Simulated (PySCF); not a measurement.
# B⁺, B²⁺: excitation energies in def2-TZVPPD, part 2 of 4

Aim: the excitation energy of boron from differences of total energies, at each level of theory, and how far each lands from the tabulated value where there is one.

PySCF 2.14.0; def2-TZVPPD, the non-relativistic Hamiltonian (point nucleus). The scripts are equivalent inputs of a driver's runs. Earlier steps stand in the parts before.

**4. B⁺ [He] 2s1 2p1, s spin flipped, method by method**

Level: UHF.

File input.py:

```python
from pyscf import gto, scf, dft, mp, cc
import basis_set_exchange as bse
mol = gto.M(atom="B 0 0 0", charge=1, spin=0, symmetry="D2h",
            basis=gto.basis.parse(bse.get_basis("def2-TZVPPD", elements=["B"], fmt="nwchem")))
mf = scf.UHF(mol)
mf.irrep_nelec = {'Ag': (1, 2), 'B2u': (1, 0)}
mf.kernel()
```

Log:

```text
damping factor = 0
level_shift factor = 0
DIIS = <class 'pyscf.scf.diis.CDIIS'>
diis_start_cycle = 1
diis_space = 10
diis_damp = 0
SCF conv_tol = 1e-09
SCF conv_tol_grad = None
number electrons alpha = 2  beta = 2
cycle= 1 E= -24.0152880424938  delta_E= -0.00141  |g|= 0.0117  |ddm|= 0.0249
cycle= 2 E= -24.015399072316  delta_E= -0.000111  |g|= 0.00338  |ddm|= 0.00749
cycle= 3 E= -24.0154104805596  delta_E= -1.14e-05  |g|= 0.000208  |ddm|= 0.00337
cycle= 4 E= -24.0154105381672  delta_E= -5.76e-08  |g|= 4.26e-05  |ddm|= 0.000373
cycle= 5 E= -24.0154105416001  delta_E= -3.43e-09  |g|= 8.36e-06  |ddm|= 0.000129
cycle= 6 E= -24.0154105417175  delta_E= -1.17e-10  |g|= 3.33e-07  |ddm|= 2.77e-05
converged SCF energy = -24.0154105417175  <S^2> = 1.0000321  2S+1 = 2.2360967
```

It used 0.22 s of CPU time after the integrals (shared host).

The occupied shells:

```csv
shell,electrons,mean orbital energy (eV),spread (eV),rms radius (bohr)
1s β,1,-223.20,0,0.379
1s α,1,-222.25,0,0.379
2s β,1,-24.004,0,1.95
2p α,1,-17.786,0,2.06
```

⟨S²⟩ = 1.000, ⟨L²⟩ = 2.01.

Spin-orbit constants on these orbitals (cm⁻¹; bare nucleus, screened nucleus, mean field): 2p 31.85, 19.11, 14.54.

With the s spin flipped the determinant is a mixture of two multiplicities, not a spectroscopic state.

Level: LDA.

input.py differs from the last one in:

```diff
@@ -4,3 +4,3 @@
             basis=gto.basis.parse(bse.get_basis("def2-TZVPPD", elements=["B"], fmt="nwchem")))
-mf = scf.UHF(mol)
+mf = dft.UKS(mol, xc="LDA,VWN")
 mf.irrep_nelec = {'Ag': (1, 2), 'B2u': (1, 0)}
```

Log:

```text
damping factor = 0
level_shift factor = 0
DIIS = <class 'pyscf.scf.diis.CDIIS'>
diis_start_cycle = 1
diis_space = 10
diis_damp = 0
SCF conv_tol = 1e-09
SCF conv_tol_grad = None
number electrons alpha = 2  beta = 2
XC functionals = LDA,VWN
    P. A. M. Dirac.,  Math. Proc. Cambridge Philos. Soc. 26, 376 (1930)
    F. Bloch.,  Z. Phys. 57, 545 (1929)
    S. H. Vosko, L. Wilk, and M. Nusair.,  Can. J. Phys. 58, 1200 (1980)
cycle= 1 E= -23.8307639109783  delta_E= -0.00363  |g|= 0.0192  |ddm|= 0.0807
cycle= 2 E= -23.8307898888961  delta_E= -2.6e-05  |g|= 0.00208  |ddm|= 0.00504
cycle= 3 E= -23.8307901882355  delta_E= -2.99e-07  |g|= 5.79e-05  |ddm|= 0.000738
cycle= 4 E= -23.8307901907008  delta_E= -2.47e-09  |g|= 1.11e-05  |ddm|= 8.2e-05
cycle= 5 E= -23.83079019078  delta_E= -7.92e-11  |g|= 2.76e-07  |ddm|= 2.36e-05
converged SCF energy = -23.83079019078  <S^2> = 1.0000043  2S+1 = 2.2360718
```

CPU time 0.25 s on a shared host, the integrals not counted.

Level: PBE.

input.py differs from the last one in:

```diff
@@ -4,3 +4,3 @@
             basis=gto.basis.parse(bse.get_basis("def2-TZVPPD", elements=["B"], fmt="nwchem")))
-mf = dft.UKS(mol, xc="LDA,VWN")
+mf = dft.UKS(mol, xc="PBE")
 mf.irrep_nelec = {'Ag': (1, 2), 'B2u': (1, 0)}
```

Log:

```text
damping factor = 0
level_shift factor = 0
DIIS = <class 'pyscf.scf.diis.CDIIS'>
diis_start_cycle = 1
diis_space = 10
diis_damp = 0
SCF conv_tol = 1e-09
SCF conv_tol_grad = None
number electrons alpha = 2  beta = 2
XC functionals = PBE
    J. P. Perdew, K. Burke, and M. Ernzerhof.,  Phys. Rev. Lett. 77, 3865 (1996)
    J. P. Perdew, K. Burke, and M. Ernzerhof.,  Phys. Rev. Lett. 78, 1396 (1997)
    J. P. Perdew, K. Burke, and M. Ernzerhof.,  Phys. Rev. Lett. 77, 3865 (1996)
    J. P. Perdew, K. Burke, and M. Ernzerhof.,  Phys. Rev. Lett. 78, 1396 (1997)
cycle= 1 E= -24.0881227411446  delta_E= -0.00274  |g|= 0.00714  |ddm|= 0.0757
cycle= 2 E= -24.0881591506853  delta_E= -3.64e-05  |g|= 0.0011  |ddm|= 0.00934
cycle= 3 E= -24.088160115954  delta_E= -9.65e-07  |g|= 0.000278  |ddm|= 0.00187
cycle= 4 E= -24.0881601618326  delta_E= -4.59e-08  |g|= 1.56e-05  |ddm|= 0.000454
cycle= 5 E= -24.0881601619305  delta_E= -9.79e-11  |g|= 3.42e-07  |ddm|= 1.85e-05
converged SCF energy = -24.0881601619305  <S^2> = 1.0000042  2S+1 = 2.2360718
```

It used 0.49 s of CPU time after the integrals (shared host).

Level: PBE0.

input.py differs from the last one in:

```diff
@@ -4,3 +4,3 @@
             basis=gto.basis.parse(bse.get_basis("def2-TZVPPD", elements=["B"], fmt="nwchem")))
-mf = dft.UKS(mol, xc="PBE")
+mf = dft.UKS(mol, xc="PBE0")
 mf.irrep_nelec = {'Ag': (1, 2), 'B2u': (1, 0)}
```

Log:

```text
damping factor = 0
level_shift factor = 0
DIIS = <class 'pyscf.scf.diis.CDIIS'>
diis_start_cycle = 1
diis_space = 10
diis_damp = 0
SCF conv_tol = 1e-09
SCF conv_tol_grad = None
number electrons alpha = 2  beta = 2
XC functionals = PBE0
    C. Adamo and V. Barone.,  J. Chem. Phys. 110, 6158 (1999)
    M. Ernzerhof and G. E. Scuseria.,  J. Chem. Phys. 110, 5029 (1999)
cycle= 1 E= -24.0904324015685  delta_E= -0.00204  |g|= 0.00761  |ddm|= 0.056
cycle= 2 E= -24.090476367168  delta_E= -4.4e-05  |g|= 0.00132  |ddm|= 0.00582
cycle= 3 E= -24.0904779318233  delta_E= -1.56e-06  |g|= 5.66e-05  |ddm|= 0.00134
cycle= 4 E= -24.0904779344597  delta_E= -2.64e-09  |g|= 7.4e-06  |ddm|= 0.000121
cycle= 5 E= -24.0904779345178  delta_E= -5.81e-11  |g|= 1.37e-06  |ddm|= 1.53e-05
converged SCF energy = -24.0904779345178  <S^2> = 1.0000081  2S+1 = 2.2360752
```

It used 0.51 s of CPU time after the integrals (shared host).

Level: r2SCAN.

input.py differs from the last one in:

```diff
@@ -4,3 +4,3 @@
             basis=gto.basis.parse(bse.get_basis("def2-TZVPPD", elements=["B"], fmt="nwchem")))
-mf = dft.UKS(mol, xc="PBE0")
+mf = dft.UKS(mol, xc="R2SCAN")
 mf.irrep_nelec = {'Ag': (1, 2), 'B2u': (1, 0)}
```

Log:

```text
damping factor = 0
level_shift factor = 0
DIIS = <class 'pyscf.scf.diis.CDIIS'>
diis_start_cycle = 1
diis_space = 10
diis_damp = 0
SCF conv_tol = 1e-09
SCF conv_tol_grad = None
number electrons alpha = 2  beta = 2
XC functionals = R2SCAN
    J. W. Furness, A. D. Kaplan, J. Ning, J. P. Perdew, and J. Sun.,  J. Phys. Chem. Lett. 11, 8208-8215 (2020)
    J. W. Furness, A. D. Kaplan, J. Ning, J. P. Perdew, and J. Sun.,  J. Phys. Chem. Lett. 11, 9248-9248 (2020)
    J. W. Furness, A. D. Kaplan, J. Ning, J. P. Perdew, and J. Sun.,  J. Phys. Chem. Lett. 11, 8208-8215 (2020)
    J. W. Furness, A. D. Kaplan, J. Ning, J. P. Perdew, and J. Sun.,  J. Phys. Chem. Lett. 11, 9248-9248 (2020)
cycle= 1 E= -24.1150732705731  delta_E= -0.00283  |g|= 0.00919  |ddm|= 0.0777
cycle= 2 E= -24.1151409705222  delta_E= -6.77e-05  |g|= 0.00149  |ddm|= 0.0139
cycle= 3 E= -24.1151431838904  delta_E= -2.21e-06  |g|= 9.97e-05  |ddm|= 0.00285
cycle= 4 E= -24.1151431953177  delta_E= -1.14e-08  |g|= 1.8e-05  |ddm|= 0.000292
cycle= 5 E= -24.1151431958313  delta_E= -5.14e-10  |g|= 1.42e-06  |ddm|= 5.71e-05
converged SCF energy = -24.1151431958313  <S^2> = 1.0000246  2S+1 = 2.23609
```

It used 1 s of CPU time after the integrals (shared host).

Level: M06.

input.py differs from the last one in:

```diff
@@ -4,3 +4,3 @@
             basis=gto.basis.parse(bse.get_basis("def2-TZVPPD", elements=["B"], fmt="nwchem")))
-mf = dft.UKS(mol, xc="R2SCAN")
+mf = dft.UKS(mol, xc="M06")
 mf.irrep_nelec = {'Ag': (1, 2), 'B2u': (1, 0)}
```

Log:

```text
damping factor = 0
level_shift factor = 0
DIIS = <class 'pyscf.scf.diis.CDIIS'>
diis_start_cycle = 1
diis_space = 10
diis_damp = 0
SCF conv_tol = 1e-09
SCF conv_tol_grad = None
number electrons alpha = 2  beta = 2
XC functionals = M06
    Y. Zhao and D. G. Truhlar.,  Theor. Chem. Acc. 120, 215 (2008)
    Y. Zhao and D. G. Truhlar.,  Theor. Chem. Acc. 120, 215 (2008)
cycle= 1 E= -24.1235500415457  delta_E= -0.00125  |g|= 0.00374  |ddm|= 0.0944
cycle= 2 E= -24.123557336107  delta_E= -7.29e-06  |g|= 0.00053  |ddm|= 0.0064
cycle= 3 E= -24.1235575194961  delta_E= -1.83e-07  |g|= 7.97e-05  |ddm|= 0.00188
cycle= 4 E= -24.1235575261696  delta_E= -6.67e-09  |g|= 9.43e-06  |ddm|= 0.000201
cycle= 5 E= -24.1235575262674  delta_E= -9.78e-11  |g|= 2.73e-07  |ddm|= 3.41e-05
converged SCF energy = -24.1235575262674  <S^2> = 1.0000132  2S+1 = 2.2360798
```

It used 0.92 s of CPU time after the integrals (shared host).

Level: r2SCAN0.

input.py differs from the last one in:

```diff
@@ -4,3 +4,3 @@
             basis=gto.basis.parse(bse.get_basis("def2-TZVPPD", elements=["B"], fmt="nwchem")))
-mf = dft.UKS(mol, xc="M06")
+mf = dft.UKS(mol, xc="HYB_MGGA_XC_R2SCAN0")
 mf.irrep_nelec = {'Ag': (1, 2), 'B2u': (1, 0)}
```

Log:

```text
damping factor = 0
level_shift factor = 0
DIIS = <class 'pyscf.scf.diis.CDIIS'>
diis_start_cycle = 1
diis_space = 10
diis_damp = 0
SCF conv_tol = 1e-09
SCF conv_tol_grad = None
number electrons alpha = 2  beta = 2
XC functionals = HYB_MGGA_XC_R2SCAN0
    M. Bursch, H. Neugebauer, S. Ehlert, and S. Grimme.,  J. Chem. Phys. 156, 134105 (2022)
cycle= 1 E= -24.1123319132852  delta_E= -0.00239  |g|= 0.01  |ddm|= 0.0614
cycle= 2 E= -24.1124150718221  delta_E= -8.32e-05  |g|= 0.00194  |ddm|= 0.0118
cycle= 3 E= -24.1124189875016  delta_E= -3.92e-06  |g|= 0.000126  |ddm|= 0.00337
cycle= 4 E= -24.1124190166011  delta_E= -2.91e-08  |g|= 1.97e-05  |ddm|= 0.000399
cycle= 5 E= -24.1124190173013  delta_E= -7e-10  |g|= 1.98e-06  |ddm|= 6.27e-05
converged SCF energy = -24.1124190173013  <S^2> = 1.000025  2S+1 = 2.2360903
```

It used 0.87 s of CPU time after the integrals (shared host).

Level: LC-wPBE.

input.py differs from the last one in:

```diff
@@ -4,3 +4,3 @@
             basis=gto.basis.parse(bse.get_basis("def2-TZVPPD", elements=["B"], fmt="nwchem")))
-mf = dft.UKS(mol, xc="HYB_MGGA_XC_R2SCAN0")
+mf = dft.UKS(mol, xc="LC_WPBE")
 mf.irrep_nelec = {'Ag': (1, 2), 'B2u': (1, 0)}
```

Log:

```text
damping factor = 0
level_shift factor = 0
DIIS = <class 'pyscf.scf.diis.CDIIS'>
diis_start_cycle = 1
diis_space = 10
diis_damp = 0
SCF conv_tol = 1e-09
SCF conv_tol_grad = None
number electrons alpha = 2  beta = 2
XC functionals = LC_WPBE
    O. A. Vydrov and G. E. Scuseria.,  J. Chem. Phys. 125, 234109 (2006)
cycle= 1 E= -24.0927196377051  delta_E= -0.00259  |g|= 0.0124  |ddm|= 0.0657
cycle= 2 E= -24.0928416378038  delta_E= -0.000122  |g|= 0.00335  |ddm|= 0.00987
cycle= 3 E= -24.0928539978066  delta_E= -1.24e-05  |g|= 0.000381  |ddm|= 0.00431
cycle= 4 E= -24.0928542092228  delta_E= -2.11e-07  |g|= 7.14e-05  |ddm|= 0.000886
cycle= 5 E= -24.0928542178189  delta_E= -8.6e-09  |g|= 1.35e-05  |ddm|= 0.00021
cycle= 6 E= -24.0928542181153  delta_E= -2.96e-10  |g|= 1.62e-06  |ddm|= 3.73e-05
converged SCF energy = -24.0928542181153  <S^2> = 1.0000058  2S+1 = 2.2360731
```

CPU time 0.76 s on a shared host, the integrals not counted.

Level: TPSS.

input.py differs from the last one in:

```diff
@@ -4,3 +4,3 @@
             basis=gto.basis.parse(bse.get_basis("def2-TZVPPD", elements=["B"], fmt="nwchem")))
-mf = dft.UKS(mol, xc="LC_WPBE")
+mf = dft.UKS(mol, xc="TPSS")
 mf.irrep_nelec = {'Ag': (1, 2), 'B2u': (1, 0)}
```

Log:

```text
damping factor = 0
level_shift factor = 0
DIIS = <class 'pyscf.scf.diis.CDIIS'>
diis_start_cycle = 1
diis_space = 10
diis_damp = 0
SCF conv_tol = 1e-09
SCF conv_tol_grad = None
number electrons alpha = 2  beta = 2
XC functionals = TPSS
    J. Tao, J. P. Perdew, V. N. Staroverov, and G. E. Scuseria.,  Phys. Rev. Lett. 91, 146401 (2003)
    J. P. Perdew, J. Tao, V. N. Staroverov, and G. E. Scuseria.,  J. Chem. Phys. 120, 6898 (2004)
    J. Tao, J. P. Perdew, V. N. Staroverov, and G. E. Scuseria.,  Phys. Rev. Lett. 91, 146401 (2003)
    J. P. Perdew, J. Tao, V. N. Staroverov, and G. E. Scuseria.,  J. Chem. Phys. 120, 6898 (2004)
cycle= 1 E= -24.1399242260161  delta_E= -0.00222  |g|= 0.00824  |ddm|= 0.0621
cycle= 2 E= -24.1399715652148  delta_E= -4.73e-05  |g|= 0.00135  |ddm|= 0.00825
cycle= 3 E= -24.139972870421  delta_E= -1.31e-06  |g|= 0.000217  |ddm|= 0.00161
cycle= 4 E= -24.139972890395  delta_E= -2e-08  |g|= 7.28e-06  |ddm|= 0.000294
cycle= 5 E= -24.1399728904474  delta_E= -5.24e-11  |g|= 9.1e-07  |ddm|= 2.63e-05
converged SCF energy = -24.1399728904474  <S^2> = 1.000012  2S+1 = 2.2360787
```

CPU time 0.95 s on a shared host, the integrals not counted.

**5. B⁺ [He] 2s1 2p1, s spin flipped, continued**

Level: MP2 (valence).

Edit input.py of step 4 so:

```diff
@@ -4,4 +4,5 @@
             basis=gto.basis.parse(bse.get_basis("def2-TZVPPD", elements=["B"], fmt="nwchem")))
-mf = dft.UKS(mol, xc="TPSS")
+mf = scf.UHF(mol)
 mf.irrep_nelec = {'Ag': (1, 2), 'B2u': (1, 0)}
 mf.kernel()
+mp.UMP2(mf, frozen=1).kernel()
```

No log was kept for this step.

It used 0.01 s of CPU time after the integrals (shared host).

With 2 electrons correlated, the MP2 correlation energy is -0.03021 hartree (0.00000 same spin, -0.03021 opposite spin); the SCS form gives -0.03625. Largest pairs of shells: 2s-2p -0.0302, 2s-2s 0.0000, 2p-2p 0.0000.

Level: MP2 (valence and next inner shell).

input.py differs from the last one in:

```diff
@@ -7,2 +7,2 @@
 mf.kernel()
-mp.UMP2(mf, frozen=1).kernel()
+mp.UMP2(mf, frozen=0).kernel()
```

The driver printed no log here.

It used 0.01 s of CPU time after the integrals (shared host).

With 4 electrons correlated, the MP2 correlation energy is -0.04541 hartree (-0.00068 same spin, -0.04473 opposite spin); the SCS form gives -0.05390. Largest pairs of shells: 2s-2p -0.0302, 1s-1s -0.0125, 1s-2s -0.0015, 1s-2p -0.0012, 2p-2p 0.0000.

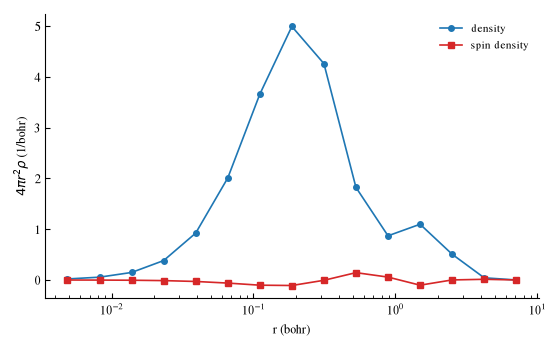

Radial density 4πr²ρ of B⁺ at UHF, at 15 stored radii joined by straight lines.

[end of part 2 of 4]
